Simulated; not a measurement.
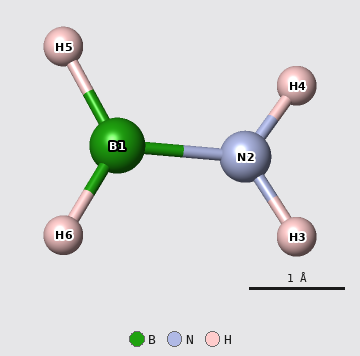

*The structure as given in the input (ball-and-stick view, seen at a tilt; atoms are numbered from 1 in the order of the input).*

# Molecular dynamics, with input and output: BNH4 (part 1 of 4)

System: BNH4.
Method: RKS r2SCAN-D4/def2-SVP.

It belongs to a series of runs on one base structure; here: dynamics from the start. Figures and captions count atoms from 1; the log counts them from 0 in places.

### The input
```yaml
crystal:
  periodic: [false, false, false]
  atoms:
    - { symbol: B, position_ang: [0.0, 0.0, 0.068136] }
    - { symbol: "N", position_ang: [0.0, 0.0, 1.458182] }
    - { symbol: H, position_ang: [-0.839571, -0.109011, 2.015308] }
    - { symbol: H, position_ang: [0.839571, 0.109011, 2.015308] }
    - { symbol: H, position_ang: [1.04892, 0.136028, -0.518467] }
    - { symbol: H, position_ang: [-1.04892, -0.136028, -0.518467] }
basis:
  gaussian: { orbitals: def2-SVP }
hamiltonian:
  xc: r2scan
  dispersion: d4
md:
  timestep: 0.5
  n_steps: 150
  ensemble: nve
  temperature: 300.0
  initial_velocities: maxwell_boltzmann
  seed: 731785
  masses: [{ species: H, mass: 3.016 }]
```

Run on 1 thread of Intel Xeon (Granite Rapids), 32 GiB of memory available, shared host.

Launched with:
```bash
dft run input.yaml --threads 1 --pin off --max-ram 2048MiB --backend cpu --events-out ev --progress --plain --runs-dir out
```

### Log
```
Engine: dft, x86_64-unknown-linux-gnu
Functional definition: r2SCAN
  parameter k0 = 0.174
  parameter k1 = 0.065
  parameter a1 = 4.9479
  exchange = r2scan_x(k0 = k0, k1 = k1, a1 = a1)
  correlation = r2scan_c
558 factors; their error is unknown
mean field evaluation 1: about -2224.0673 eV, gradient 4.9e1 eV
mean field evaluation 2: about -2215.2513 eV, gradient 7.6e1 eV
mean field evaluation 4: about -2229.1469 eV, gradient 2.4e0 eV
mean field evaluation 8: about -2229.1448 eV, gradient 2.0e-2 eV
mean field -2229.14479352 eV, -81.9195601931 hartree, gradient 3.1e-5 eV, S^2 0.000000; 0 other end points of the search recorded, 0 dependent functions left out
the calculation of the forces begins
reference -2229.14480159 eV, -81.9195604898 hartree; 8, 8 occupied and 40, 40 virtual orbitals, 558 factors
md step     0: t =     0.00 fs  T =   300.0 K  F+E_penalty+E_count = -2229.15547812 eV  E_kin = 0.155112 eV  conserved = -2229.00036612 eV  (24 SCF iters)
these checks for a lower state are left out or cut short: starts, cluster_reference, orbital_swaps, neighbouring_geometries, increment
558 factors; their error is unknown
mean field evaluation 16: about -2229.1595 eV, gradient 1.3e-3 eV
mean field -2229.14045698 eV, -81.9194008285 hartree, gradient 2.1e-5 eV, S^2 0.000000; 0 other end points of the search recorded, 0 dependent functions left out
the calculation of the forces begins
reference -2229.14046505 eV, -81.9194011247 hartree; 8, 8 occupied and 40, 40 virtual orbitals, 558 factors
md step     1: t =     0.50 fs  T =   291.6 K  F+E_penalty+E_count = -2229.15113458 eV  E_kin = 0.150780 eV  conserved = -2229.00035416 eV  (27 SCF iters)
[... from here on the SCF iterations and repeated set-up lines of each step are left out, up to the last step ...]
md step     2: t =     1.00 fs  T =   267.5 K  F+E_penalty+E_count = -2229.13857998 eV  E_kin = 0.138331 eV  conserved = -2229.00024936 eV  (27 SCF iters)
md step     3: t =     1.50 fs  T =   231.2 K  F+E_penalty+E_count = -2229.11959738 eV  E_kin = 0.119537 eV  conserved = -2229.00006009 eV  (27 SCF iters)
md step     4: t =     2.00 fs  T =   188.5 K  F+E_penalty+E_count = -2229.09726797 eV  E_kin = 0.097451 eV  conserved = -2228.99981715 eV  (27 SCF iters)
md step     5: t =     2.50 fs  T =   146.8 K  F+E_penalty+E_count = -2229.07547419 eV  E_kin = 0.075904 eV  conserved = -2228.99957048 eV  (27 SCF iters)
md step     6: t =     3.00 fs  T =   113.6 K  F+E_penalty+E_count = -2229.05811786 eV  E_kin = 0.058740 eV  conserved = -2228.99937755 eV  (27 SCF iters)
md step     7: t =     3.50 fs  T =    94.7 K  F+E_penalty+E_count = -2229.04823355 eV  E_kin = 0.048948 eV  conserved = -2228.99928604 eV  (28 SCF iters)
md step     8: t =     4.00 fs  T =    92.7 K  F+E_penalty+E_count = -2229.04725849 eV  E_kin = 0.047941 eV  conserved = -2228.99931765 eV  (28 SCF iters)
md step     9: t =     4.50 fs  T =   106.8 K  F+E_penalty+E_count = -2229.05470050 eV  E_kin = 0.055240 eV  conserved = -2228.99946070 eV  (28 SCF iters)
md step    10: t =     5.00 fs  T =   132.8 K  F+E_penalty+E_count = -2229.06831446 eV  E_kin = 0.068639 eV  conserved = -2228.99967510 eV  (28 SCF iters)
md step    11: t =     5.50 fs  T =   164.0 K  F+E_penalty+E_count = -2229.08471440 eV  E_kin = 0.084808 eV  conserved = -2228.99990682 eV  (27 SCF iters)
md step    12: t =     6.00 fs  T =   193.6 K  F+E_penalty+E_count = -2229.10020519 eV  E_kin = 0.100100 eV  conserved = -2229.00010491 eV  (27 SCF iters)
md step    13: t =     6.50 fs  T =   215.3 K  F+E_penalty+E_count = -2229.11157785 eV  E_kin = 0.111344 eV  conserved = -2229.00023402 eV  (27 SCF iters)
md step    14: t =     7.00 fs  T =   225.1 K  F+E_penalty+E_count = -2229.11667507 eV  E_kin = 0.116396 eV  conserved = -2229.00027916 eV  (27 SCF iters)
md step    15: t =     7.50 fs  T =   221.3 K  F+E_penalty+E_count = -2229.11464638 eV  E_kin = 0.114402 eV  conserved = -2229.00024395 eV  (27 SCF iters)
md step    16: t =     8.00 fs  T =   204.6 K  F+E_penalty+E_count = -2229.10591391 eV  E_kin = 0.105769 eV  conserved = -2229.00014487 eV  (27 SCF iters)
md step    17: t =     8.50 fs  T =   177.8 K  F+E_penalty+E_count = -2229.09193088 eV  E_kin = 0.091926 eV  conserved = -2229.00000472 eV  (24 SCF iters)
md step    18: t =     9.00 fs  T =   145.0 K  F+E_penalty+E_count = -2229.07483097 eV  E_kin = 0.074983 eV  conserved = -2228.99984748 eV  (27 SCF iters)
md step    19: t =     9.50 fs  T =   110.9 K  F+E_penalty+E_count = -2229.05705014 eV  E_kin = 0.057355 eV  conserved = -2228.99969498 eV  (28 SCF iters)
md step    20: t =    10.00 fs  T =    80.1 K  F+E_penalty+E_count = -2229.04097681 eV  E_kin = 0.041412 eV  conserved = -2228.99956496 eV  (28 SCF iters)
md step    21: t =    10.50 fs  T =    56.5 K  F+E_penalty+E_count = -2229.02866166 eV  E_kin = 0.029191 eV  conserved = -2228.99947059 eV  (28 SCF iters)
md step    22: t =    11.00 fs  T =    42.9 K  F+E_penalty+E_count = -2229.02159957 eV  E_kin = 0.022179 eV  conserved = -2228.99942045 eV  (28 SCF iters)
md step    23: t =    11.50 fs  T =    40.9 K  F+E_penalty+E_count = -2229.02058587 eV  E_kin = 0.021167 eV  conserved = -2228.99941880 eV  (21 SCF iters)
md step    24: t =    12.00 fs  T =    50.6 K  F+E_penalty+E_count = -2229.02564469 eV  E_kin = 0.026179 eV  conserved = -2228.99946568 eV  (28 SCF iters)
md step    25: t =    12.50 fs  T =    70.5 K  F+E_penalty+E_count = -2229.03602795 eV  E_kin = 0.036471 eV  conserved = -2228.99955704 eV  (28 SCF iters)
md step    26: t =    13.00 fs  T =    97.9 K  F+E_penalty+E_count = -2229.05028464 eV  E_kin = 0.050600 eV  conserved = -2228.99968437 eV  (28 SCF iters)
md step    27: t =    13.50 fs  T =   128.8 K  F+E_penalty+E_count = -2229.06640367 eV  E_kin = 0.066569 eV  conserved = -2228.99983448 eV  (28 SCF iters)
md step    28: t =    14.00 fs  T =   158.7 K  F+E_penalty+E_count = -2229.08203287 eV  E_kin = 0.082043 eV  conserved = -2228.99998940 eV  (27 SCF iters)
md step    29: t =    14.50 fs  T =   183.1 K  F+E_penalty+E_count = -2229.09477214 eV  E_kin = 0.094645 eV  conserved = -2229.00012704 eV  (27 SCF iters)
md step    30: t =    15.00 fs  T =   197.9 K  F+E_penalty+E_count = -2229.10252708 eV  E_kin = 0.102304 eV  conserved = -2229.00022326 eV  (27 SCF iters)
md step    31: t =    15.50 fs  T =   200.4 K  F+E_penalty+E_count = -2229.10388812 eV  E_kin = 0.103632 eV  conserved = -2229.00025568 eV  (27 SCF iters)
md step    32: t =    16.00 fs  T =   190.1 K  F+E_penalty+E_count = -2229.09847281 eV  E_kin = 0.098264 eV  conserved = -2229.00020930 eV  (27 SCF iters)
md step    33: t =    16.50 fs  T =   168.4 K  F+E_penalty+E_count = -2229.08714228 eV  E_kin = 0.087059 eV  conserved = -2229.00008310 eV  (27 SCF iters)
md step    34: t =    17.00 fs  T =   139.4 K  F+E_penalty+E_count = -2229.07199433 eV  E_kin = 0.072099 eV  conserved = -2228.99989543 eV  (27 SCF iters)
md step    35: t =    17.50 fs  T =   109.0 K  F+E_penalty+E_count = -2229.05606255 eV  E_kin = 0.056379 eV  conserved = -2228.99968307 eV  (23 SCF iters)
md step    36: t =    18.00 fs  T =    83.6 K  F+E_penalty+E_count = -2229.04273186 eV  E_kin = 0.043237 eV  conserved = -2228.99949469 eV  (28 SCF iters)
md step    37: t =    18.50 fs  T =    68.9 K  F+E_penalty+E_count = -2229.03498028 eV  E_kin = 0.035603 eV  conserved = -2228.99937762 eV  (28 SCF iters)
md step    38: t =    19.00 fs  T =    68.3 K  F+E_penalty+E_count = -2229.03465075 eV  E_kin = 0.035288 eV  conserved = -2228.99936249 eV  (28 SCF iters)
md step    39: t =    19.50 fs  T =    82.3 K  F+E_penalty+E_count = -2229.04198174 eV  E_kin = 0.042529 eV  conserved = -2228.99945282 eV  (28 SCF iters)
md step    40: t =    20.00 fs  T =   108.2 K  F+E_penalty+E_count = -2229.05555319 eV  E_kin = 0.055929 eV  conserved = -2228.99962413 eV  (28 SCF iters)
md step    41: t =    20.50 fs  T =   140.9 K  F+E_penalty+E_count = -2229.07266045 eV  E_kin = 0.072828 eV  conserved = -2228.99983283 eV  (28 SCF iters)
md step    42: t =    21.00 fs  T =   174.0 K  F+E_penalty+E_count = -2229.08998348 eV  E_kin = 0.089953 eV  conserved = -2229.00003072 eV  (28 SCF iters)
md step    43: t =    21.50 fs  T =   201.4 K  F+E_penalty+E_count = -2229.10433583 eV  E_kin = 0.104158 eV  conserved = -2229.00017824 eV  (28 SCF iters)
md step    44: t =    22.00 fs  T =   218.6 K  F+E_penalty+E_count = -2229.11328975 eV  E_kin = 0.113037 eV  conserved = -2229.00025226 eV  (27 SCF iters)
md step    45: t =    22.50 fs  T =   223.0 K  F+E_penalty+E_count = -2229.11555132 eV  E_kin = 0.115303 eV  conserved = -2229.00024820 eV  (27 SCF iters)
md step    46: t =    23.00 fs  T =   214.4 K  F+E_penalty+E_count = -2229.11105437 eV  E_kin = 0.110878 eV  conserved = -2229.00017603 eV  (27 SCF iters)
md step    47: t =    23.50 fs  T =   194.9 K  F+E_penalty+E_count = -2229.10082176 eV  E_kin = 0.100767 eV  conserved = -2229.00005506 eV  (27 SCF iters)
md step    48: t =    24.00 fs  T =   167.8 K  F+E_penalty+E_count = -2229.08667563 eV  E_kin = 0.086768 eV  conserved = -2228.99990777 eV  (27 SCF iters)
md step    49: t =    24.50 fs  T =   137.6 K  F+E_penalty+E_count = -2229.07088432 eV  E_kin = 0.071128 eV  conserved = -2228.99975640 eV  (27 SCF iters)
md step    50: t =    25.00 fs  T =   108.7 K  F+E_penalty+E_count = -2229.05581017 eV  E_kin = 0.056190 eV  conserved = -2228.99961991 eV  (28 SCF iters)
md step    51: t =    25.50 fs  T =    85.3 K  F+E_penalty+E_count = -2229.04360256 eV  E_kin = 0.044090 eV  conserved = -2228.99951300 eV  (28 SCF iters)
md step    52: t =    26.00 fs  T =    70.6 K  F+E_penalty+E_count = -2229.03595535 eV  E_kin = 0.036509 eV  conserved = -2228.99944598 eV  (24 SCF iters)
md step    53: t =    26.50 fs  T =    66.7 K  F+E_penalty+E_count = -2229.03393454 eV  E_kin = 0.034510 eV  conserved = -2228.99942501 eV  (28 SCF iters)
md step    54: t =    27.00 fs  T =    74.3 K  F+E_penalty+E_count = -2229.03787424 eV  E_kin = 0.038422 eV  conserved = -2228.99945240 eV  (28 SCF iters)
md step    55: t =    27.50 fs  T =    92.5 K  F+E_penalty+E_count = -2229.04733836 eV  E_kin = 0.047812 eV  conserved = -2228.99952658 eV  (28 SCF iters)
md step    56: t =    28.00 fs  T =   119.0 K  F+E_penalty+E_count = -2229.06114832 eV  E_kin = 0.061506 eV  conserved = -2228.99964185 eV  (28 SCF iters)
md step    57: t =    28.50 fs  T =   150.3 K  F+E_penalty+E_count = -2229.07748115 eV  E_kin = 0.077693 eV  conserved = -2228.99978774 eV  (27 SCF iters)
md step    58: t =    29.00 fs  T =   182.0 K  F+E_penalty+E_count = -2229.09404531 eV  E_kin = 0.094097 eV  conserved = -2228.99994853 eV  (27 SCF iters)
md step    59: t =    29.50 fs  T =   209.3 K  F+E_penalty+E_count = -2229.10833996 eV  E_kin = 0.108237 eV  conserved = -2229.00010327 eV  (27 SCF iters)
md step    60: t =    30.00 fs  T =   227.8 K  F+E_penalty+E_count = -2229.11799397 eV  E_kin = 0.117767 eV  conserved = -2229.00022686 eV  (27 SCF iters)
md step    61: t =    30.50 fs  T =   233.8 K  F+E_penalty+E_count = -2229.12116237 eV  E_kin = 0.120869 eV  conserved = -2229.00029346 eV  (27 SCF iters)
md step    62: t =    31.00 fs  T =   225.6 K  F+E_penalty+E_count = -2229.11692773 eV  E_kin = 0.116646 eV  conserved = -2229.00028142 eV  (27 SCF iters)
md step    63: t =    31.50 fs  T =   203.9 K  F+E_penalty+E_count = -2229.10562267 eV  E_kin = 0.105442 eV  conserved = -2229.00018077 eV  (27 SCF iters)
md step    64: t =    32.00 fs  T =   172.1 K  F+E_penalty+E_count = -2229.08896399 eV  E_kin = 0.088964 eV  conserved = -2228.99999997 eV  (27 SCF iters)
md step    65: t =    32.50 fs  T =   135.6 K  F+E_penalty+E_count = -2229.06989837 eV  E_kin = 0.070129 eV  conserved = -2228.99976925 eV  (27 SCF iters)
md step    66: t =    33.00 fs  T =   101.7 K  F+E_penalty+E_count = -2229.05211635 eV  E_kin = 0.052579 eV  conserved = -2228.99953695 eV  (27 SCF iters)
md step    67: t =    33.50 fs  T =    77.2 K  F+E_penalty+E_count = -2229.03929520 eV  E_kin = 0.039937 eV  conserved = -2228.99935827 eV  (27 SCF iters)
md step    68: t =    34.00 fs  T =    67.6 K  F+E_penalty+E_count = -2229.03424697 eV  E_kin = 0.034968 eV  conserved = -2228.99927866 eV  (28 SCF iters)
md step    69: t =    34.50 fs  T =    75.2 K  F+E_penalty+E_count = -2229.03822166 eV  E_kin = 0.038903 eV  conserved = -2228.99931884 eV  (28 SCF iters)
md step    70: t =    35.00 fs  T =    98.9 K  F+E_penalty+E_count = -2229.05059055 eV  E_kin = 0.051123 eV  conserved = -2228.99946776 eV  (23 SCF iters)
md step    71: t =    35.50 fs  T =   134.1 K  F+E_penalty+E_count = -2229.06901369 eV  E_kin = 0.069327 eV  conserved = -2228.99968710 eV  (28 SCF iters)
md step    72: t =    36.00 fs  T =   174.3 K  F+E_penalty+E_count = -2229.09002553 eV  E_kin = 0.090101 eV  conserved = -2228.99992459 eV  (28 SCF iters)
md step    73: t =    36.50 fs  T =   212.2 K  F+E_penalty+E_count = -2229.10984086 eV  E_kin = 0.109711 eV  conserved = -2229.00012981 eV  (27 SCF iters)
md step    74: t =    37.00 fs  T =   241.5 K  F+E_penalty+E_count = -2229.12514147 eV  E_kin = 0.124875 eV  conserved = -2229.00026659 eV  (27 SCF iters)
md step    75: t =    37.50 fs  T =   257.9 K  F+E_penalty+E_count = -2229.13365274 eV  E_kin = 0.133334 eV  conserved = -2229.00031851 eV  (27 SCF iters)
md step    76: t =    38.00 fs  T =   259.4 K  F+E_penalty+E_count = -2229.13442041 eV  E_kin = 0.134133 eV  conserved = -2229.00028778 eV  (27 SCF iters)
md step    77: t =    38.50 fs  T =   246.8 K  F+E_penalty+E_count = -2229.12779754 eV  E_kin = 0.127607 eV  conserved = -2229.00019006 eV  (27 SCF iters)
md step    78: t =    39.00 fs  T =   222.7 K  F+E_penalty+E_count = -2229.11521490 eV  E_kin = 0.115167 eV  conserved = -2229.00004830 eV  (27 SCF iters)
md step    79: t =    39.50 fs  T =   191.4 K  F+E_penalty+E_count = -2229.09883003 eV  E_kin = 0.098943 eV  conserved = -2228.99988710 eV  (27 SCF iters)
md step    80: t =    40.00 fs  T =   157.5 K  F+E_penalty+E_count = -2229.08114160 eV  E_kin = 0.081413 eV  conserved = -2228.99972881 eV  (27 SCF iters)
md step    81: t =    40.50 fs  T =   125.8 K  F+E_penalty+E_count = -2229.06463133 eV  E_kin = 0.065040 eV  conserved = -2228.99959161 eV  (27 SCF iters)
md step    82: t =    41.00 fs  T =   100.5 K  F+E_penalty+E_count = -2229.05146719 eV  E_kin = 0.051978 eV  conserved = -2228.99948887 eV  (28 SCF iters)
md step    83: t =    41.50 fs  T =    84.8 K  F+E_penalty+E_count = -2229.04328132 eV  E_kin = 0.043852 eV  conserved = -2228.99942930 eV  (28 SCF iters)
md step    84: t =    42.00 fs  T =    80.5 K  F+E_penalty+E_count = -2229.04102318 eV  E_kin = 0.041606 eV  conserved = -2228.99941735 eV  (28 SCF iters)
md step    85: t =    42.50 fs  T =    87.9 K  F+E_penalty+E_count = -2229.04488351 eV  E_kin = 0.045430 eV  conserved = -2228.99945358 eV  (28 SCF iters)
md step    86: t =    43.00 fs  T =   105.9 K  F+E_penalty+E_count = -2229.05428455 eV  E_kin = 0.054750 eV  conserved = -2228.99953472 eV  (28 SCF iters)
md step    87: t =    43.50 fs  T =   132.1 K  F+E_penalty+E_count = -2229.06793538 eV  E_kin = 0.068282 eV  conserved = -2228.99965351 eV  (23 SCF iters)
md step    88: t =    44.00 fs  T =   162.8 K  F+E_penalty+E_count = -2229.08395426 eV  E_kin = 0.084156 eV  conserved = -2228.99979837 eV  (27 SCF iters)
md step    89: t =    44.50 fs  T =   193.6 K  F+E_penalty+E_count = -2229.10006186 eV  E_kin = 0.100109 eV  conserved = -2228.99995315 eV  (27 SCF iters)
md step    90: t =    45.00 fs  T =   220.0 K  F+E_penalty+E_count = -2229.11384592 eV  E_kin = 0.113748 eV  conserved = -2229.00009752 eV  (27 SCF iters)
md step    91: t =    45.50 fs  T =   237.7 K  F+E_penalty+E_count = -2229.12308802 eV  E_kin = 0.122879 eV  conserved = -2229.00020870 eV  (27 SCF iters)
md step    92: t =    46.00 fs  T =   243.4 K  F+E_penalty+E_count = -2229.12612428 eV  E_kin = 0.125860 eV  conserved = -2229.00026438 eV  (27 SCF iters)
md step    93: t =    46.50 fs  T =   235.8 K  F+E_penalty+E_count = -2229.12218877 eV  E_kin = 0.121941 eV  conserved = -2229.00024765 eV  (27 SCF iters)
md step    94: t =    47.00 fs  T =   215.7 K  F+E_penalty+E_count = -2229.11166404 eV  E_kin = 0.111511 eV  conserved = -2229.00015310 eV  (27 SCF iters)
md step    95: t =    47.50 fs  T =   186.0 K  F+E_penalty+E_count = -2229.09615051 eV  E_kin = 0.096159 eV  conserved = -2228.99999112 eV  (27 SCF iters)
md step    96: t =    48.00 fs  T =   151.8 K  F+E_penalty+E_count = -2229.07828582 eV  E_kin = 0.078496 eV  conserved = -2228.99978976 eV  (27 SCF iters)
md step    97: t =    48.50 fs  T =   119.3 K  F+E_penalty+E_count = -2229.06129504 eV  E_kin = 0.061704 eV  conserved = -2228.99959056 eV  (27 SCF iters)
```

The r2SCAN-D4/def2-SVP dynamics run behind this (6 atoms in its input) needed 82 s of wall time on one thread of Intel Xeon 6975P-C (Granite Rapids). The machine was shared with other jobs. The program was a development build.
